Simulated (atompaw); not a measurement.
Pseudopotential generation for Cr

Chromium (Cr, Z = 24), core [Ar], reference valence 3d4 4s2 4p0, valence charge 6. Computed at this level: PAW (atompaw) potential, PBE, scalar-relativistic, made with atompaw 4.2.0.5.

### The input
```
Cr 24
GGA-PBE scalarrelativistic loggrid 1500 logderivrange -2 5 176
4 4 3 0 0 0
4 1 0
3 2 4
0 0 0
c
c
c
v
c
c
v
v
2
3.00 2.85 2.50 2.75
y
0.4
n
y
0.5
n
y
1.35
n
custom rrkj vanderbiltortho besselshape
3 -0.5 troulliermartins
3.00
3.00
3.00
3.00
2.15
2.15
```

The lines that ask for output files, and the closing END, are left off the end of the input.

Command:
```bash
atompaw < Cr.input > Cr.log
```

### Log
```
 Completed calculations for Cr (AE)

 Exchange-correlation type: GGA, Perdew-Burke-Ernzerhof

 Radial integration grid is logarithmic
 r0 =   3.4351539E-04 h =   8.2443693E-03   n =      1500 rmax =   8.0000000E+01

 Scalar relativistic calculation

 AEatom converged in  35 iterations
   nz     =  24.00
   delta  =       3.490801611431E-17

 All Electron Orbital energies:
  n  l      occupancy      energy
  1  0      2.0000000E+00 -4.3252804E+02
  2  0      2.0000000E+00 -4.9362467E+01
  3  0      2.0000000E+00 -5.7302613E+00
  4  0      2.0000000E+00 -3.6104961E-01
  2  1      6.0000000E+00 -4.1534663E+01
  3  1      6.0000000E+00 -3.6212008E+00
  4  1      0.0000000E+00 -1.0367380E-01
  3  2      4.0000000E+00 -4.4062346E-01

 Total energy
   Total                    :    -2101.06326325279633

 ---
 Completed calculations for Cr (SC)

 Exchange-correlation type: GGA, Perdew-Burke-Ernzerhof

 Radial integration grid is logarithmic
 r0 =   3.4351539E-04 h =   8.2443693E-03   n =      1500 rmax =   8.0000000E+01

 Scalar relativistic calculation

 SCatom converged in   1 iterations
   nz     =  24.00
   delta  =       7.629091503001E-17

 Valence Electron Orbital energies:
  n  l      occupancy      energy
   4  0      2.0000000E+00 -3.6104961E-01
   4  1      0.0000000E+00 -1.0367380E-01
   3  2      4.0000000E+00 -4.4062346E-01

 Total energy
   Total                    :    -2101.06326325276541
   Valence                  :     -109.11030899672289

 PAW parameters:
       lmax =            2
         rc =    3.0061424621967801
        irc =         1102
   rc_shape =    2.8610413653211886
    rc_vloc =    2.5074312765662286
    rc_core =    2.7682190456087170
   Vloc: Norm-conserving Troullier-Martins with l= 3;e=  -5.0000E-01
   Projector type: RRKJ pseudization + Vanderbilt ortho.
   Bessel compensation charge shape zeroed at   2.8610E+00

 Number of basis functions     6
 No.   n  nodes  l      Energy         Cp coeff         Occ
  1    4    3    0   -0.3610496E+00  0.1197106E+03  0.2000000E+01
  2  999    4    0    0.4000000E+00  0.3949964E+01  0.0000000E+00
  3    4    2    1   -0.1036738E+00  0.7048510E+03  0.0000000E+00
  4  999    3    1    0.5000000E+00  0.5124232E+02  0.0000000E+00
  5    3    0    2   -0.4406235E+00 -0.5260708E+01  0.4000000E+01
  6  999    1    2    0.1350000E+01  0.2345478E+02  0.0000000E+00

 Eigenvalues of overlap operator (in the basis of projectors):
    1        3.85954896E-02
    2        3.75103266E-01
    3        2.89958407E+00
    4        4.44475733E+01
    5        3.59411522E+02
    6        4.38694425E+02

 Orbital leakage outside PAW augmentation regions
   orb  is_core?  %out_of_sphere
   1 0    T          -0.00
   2 0    T           0.00
   3 0    T           0.01
   4 0    F          50.69
   2 1    T          -0.00
   3 1    T           0.05
   4 1    F          78.92
   3 2    F           4.13

 Summary of PAW energies
   Total valence energy     :   -109.11031098780131
   Smooth energy            :      5.03337204109257
   One center               :   -114.14368302889389
   Smooth kinetic           :      7.05403375333339
   Vloc energy              :     -1.87438706713554
   Smooth exch-corr         :     -2.28227915505311
   One-center xc            :    -94.60718481898326
```

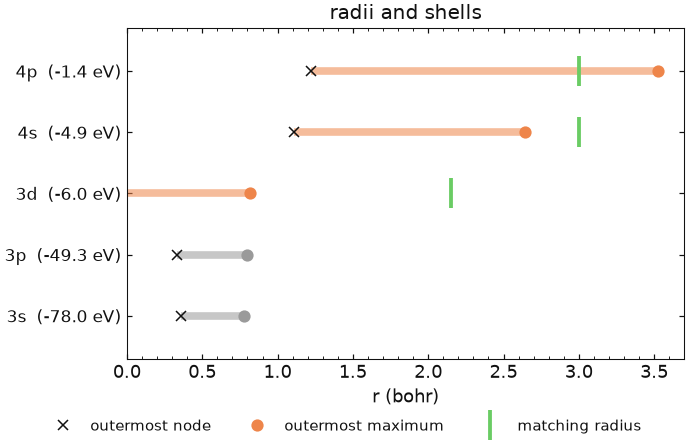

Figure 1. Outer shells of the all-electron reference atom: each bar runs from the outermost node (or the nucleus) to the outermost maximum of u(r); the tick is the radius chosen for the pseudo-wave. Shells without a tick have no pseudo-wave of their own. Levels, nodes and maxima are from ld1.x, scalar-relativistic.

- Radii against the shells: 3d: 2.15 bohr, outside the maximum; 4s: 3.00 bohr, outside the maximum; 4p: 3.00 bohr, between node and maximum.

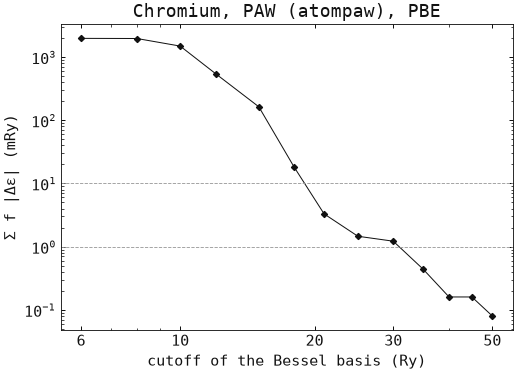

Figure 2. The pseudo-atom Hamiltonian at the reference potential is diagonalised in spherical Bessel functions (20 bohr box) up to the cutoff. Curve: occupation-weighted sum of the valence levels' distances from their values at 400 Ry.

- Cutoffs for 10 and 1 mRy in the occupation-weighted sum of levels: 21 Ry and 35 Ry, on the ladder of cutoffs that was run.
- Error at 12 Ry: about 550 mRy.

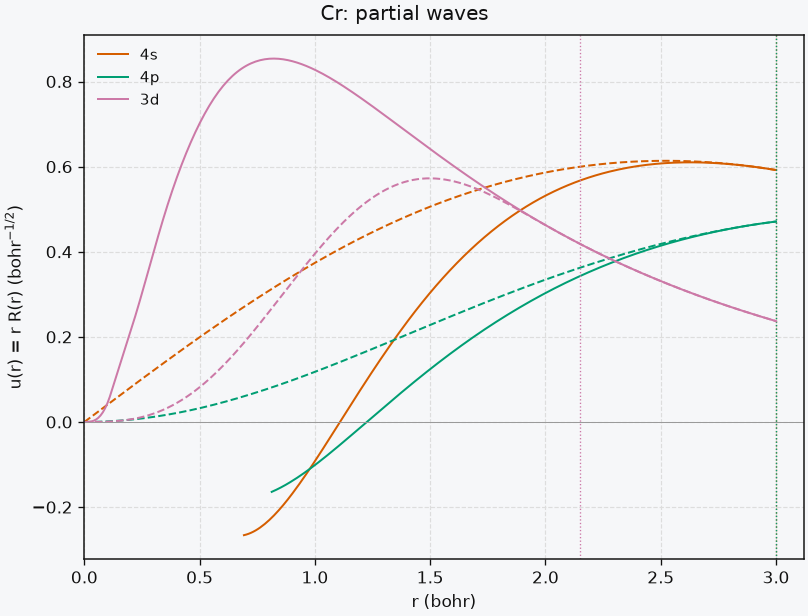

Figure 3. Pseudo-waves (dashed) against the all-electron radial functions (solid). Dotted lines mark the matching radii. The innermost oscillations of some all-electron curves aren't drawn. Pseudo-waves: 4s has no node; 4p has no node; 3d has no node.

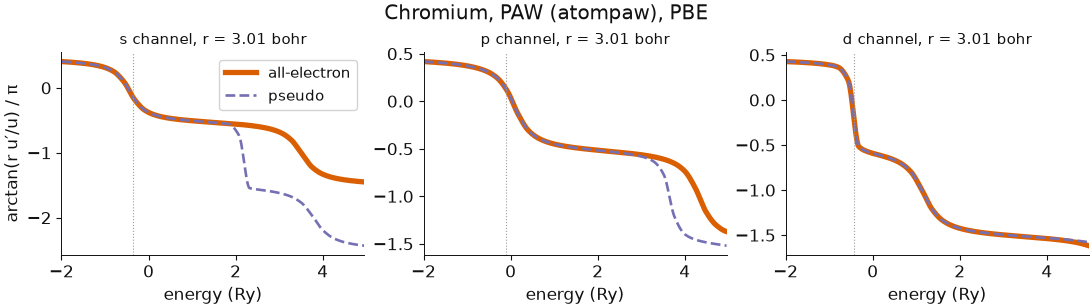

Figure 4. Unwrapped phase arctan(r u′/u) in units of π against energy, all-electron (solid) and pseudo (dashed); the pseudo phase is matched to the all-electron one at the reference energy. Here u = r R(r). A near-vertical step is a level narrower than the spacing of the points behind the curves. The dotted line marks the reference energy of the channel.

- Range over which the phases agree within 0.05 rad: s: up to about 1.9 Ry; p: up to about 3.0 Ry; d: up to about 4.5 Ry.
- Ghost states: Going away from the reference energies, the phases part by more than π/2 in: s at about 2.2 Ry (above its reference energy, pseudo phase lower); p at about 3.7 Ry (above its reference energy, pseudo phase lower). Such a step is either a state that only one of the two atoms has or an ordinary level shifted in energy. The separate test gives: no ghost state below the valence levels in the s, p, d, f channels.
- First channel to depart above its reference energy: the s channel: its phase error passes 0.05 rad 2.3 Ry above its reference energy, against 3.1 Ry for p.

### Summary

- outcome: generated
- cutoffs needed: 21 Ry and 35 Ry (the cutoffs, on a coarse ladder, from which the occupation-weighted sum of valence levels, in a spherical-Bessel basis at the reference potential, stays within 10 and 1 mRy of its value at 400 Ry); ghost states and empty shells don't enter this sum
- ghost test: no ghost state below the valence levels in the s, p, d, f channels (spherical-Bessel basis up to 400 Ry, 20 bohr box)
- lowest eigenvalue of the overlap operator S in a Bessel basis (separate test): 0.35 (s channel)
- overlap eigenvalues printed by atompaw (projector basis): 0.0386, 0.375, 2.9, 44.4, 359, 439
- share of each valence orbital outside the PAW sphere: 4s 51 %, 4p 79 %, 3d 4 %
- range over which the phases arctan(r u′/u) at the test radius agree within 0.05 rad (a looser test near the poles than one of phase shifts): s: up to about 1.9 Ry; p: up to about 3.0 Ry; d: up to about 4.5 Ry
- valence energy, all-electron and PAW: −109.1103 and −109.1103 Ry
- hardware: 1 CPU thread, shared host
- wall time: 3.1 s
